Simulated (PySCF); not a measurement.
# ThO₂: frequency calculation

The run: frequency calculation of ThO₂. Method and program: RKS-based PBE0, Th Stuttgart RSC 1997 with ECP60, O def2-TZVP; non-relativistic Hamiltonian with a scalar-relativistic core potential; density fitting (PySCF 2.14.0).

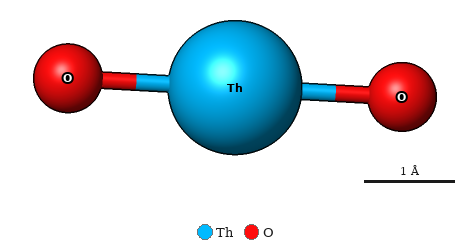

*The input geometry (ball-and-stick view, seen at a tilt). Sticks mark near contacts.*

Bond lengths as drawn: O–Th 1.88 Å.

Key numbers

```csv
quantity,value
outcome,converged
total energy,−558.073159 hartree
HOMO,−5.72 eV
LUMO,−2.04 eV
zero-point energy,0.003588 hartree
dipole moment,0.00 D
"wavenumbers, lowest and highest",137i and 792 cm⁻¹
hardware,"4 threads of Arm Neoverse V2, 24 GiB of memory available, shared host"
wall time,30 s (CPU time 1.7 min)
peak memory,1.7 GiB
```

Input file
```python
from pyscf import gto, scf, dft
mol = gto.M(atom='''
Th     0.000000     0.000000     0.000000
O     -0.000000    -0.000000     1.880618
O      0.000000     0.000000    -1.880618''',
    basis={'Th': 'Stuttgart RSC 1997', 'O': 'def2-TZVP'},
    ecp={'Th': 'Stuttgart RSC 1997'},
    charge=0, spin=0)
mf = dft.RKS(mol, xc='PBE0')
mf.grids.atom_grid = (75, 302)
mf.grids.prune = None
aux = {'Th': 'AutoAux', 'O': 'def2-universal-JKFIT'}  # AutoAux: made from the orbital basis by basis_set_exchange (get_aux=1)
mf = mf.density_fit(auxbasis=aux)
mf.conv_tol = 1e-09
mf.diis_space = 10
mf.max_cycle = 60
mf.verbose = 4
mf.kernel()
```

The script is an equivalent of the set-up of the self-consistent field. The run itself was carried out by a driver, which started from the orbitals of the step before it where there was one and computed the further properties.

Command:
```bash
OMP_NUM_THREADS=4 python axn.py task.json out
```

Log
```
init E= -558.073158957245
  HOMO = -0.210031919036375  LUMO = -0.0751334207969165  gap/eV = 3.67078
cycle= 1 E= -558.073158957233  delta_E= 1.19e-11  |g|= 9.02e-06  |ddm|= 6.73e-06
  HOMO = -0.210031391613249  LUMO = -0.0751337620628476  gap/eV = 3.67075
Extra cycle  E= -558.07315895715  delta_E= 8.31e-11  |g|= 2.34e-05  |ddm|= 2.35e-05
converged SCF energy = -558.07315895715
```

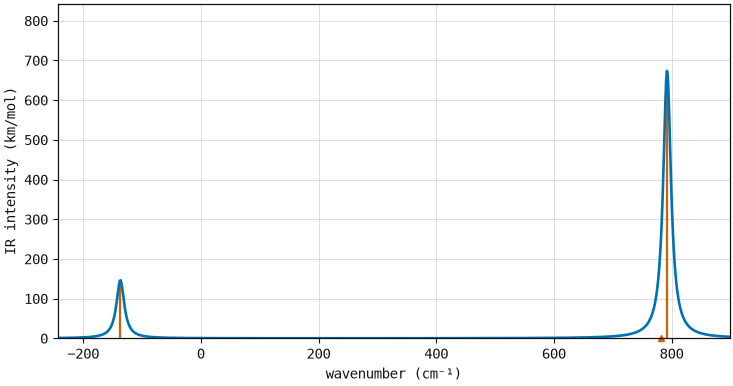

*Harmonic infrared spectrum, unscaled: sticks (degenerate modes added up, dark ones marked on the axis) with a Lorentzian envelope of 16 cm⁻¹ full width, scaled to the tallest stick; imaginary modes are drawn at negative wavenumbers.*

4 modes from 137i to 792 cm⁻¹, 2 imaginary beyond 8i (137i, 137i cm⁻¹): not a minimum. The strongest line is at 792 cm⁻¹ (674 km/mol). All modes, in cm⁻¹ (km/mol): 137i (73), 137i (73), 783 (0.0), 792 (674).
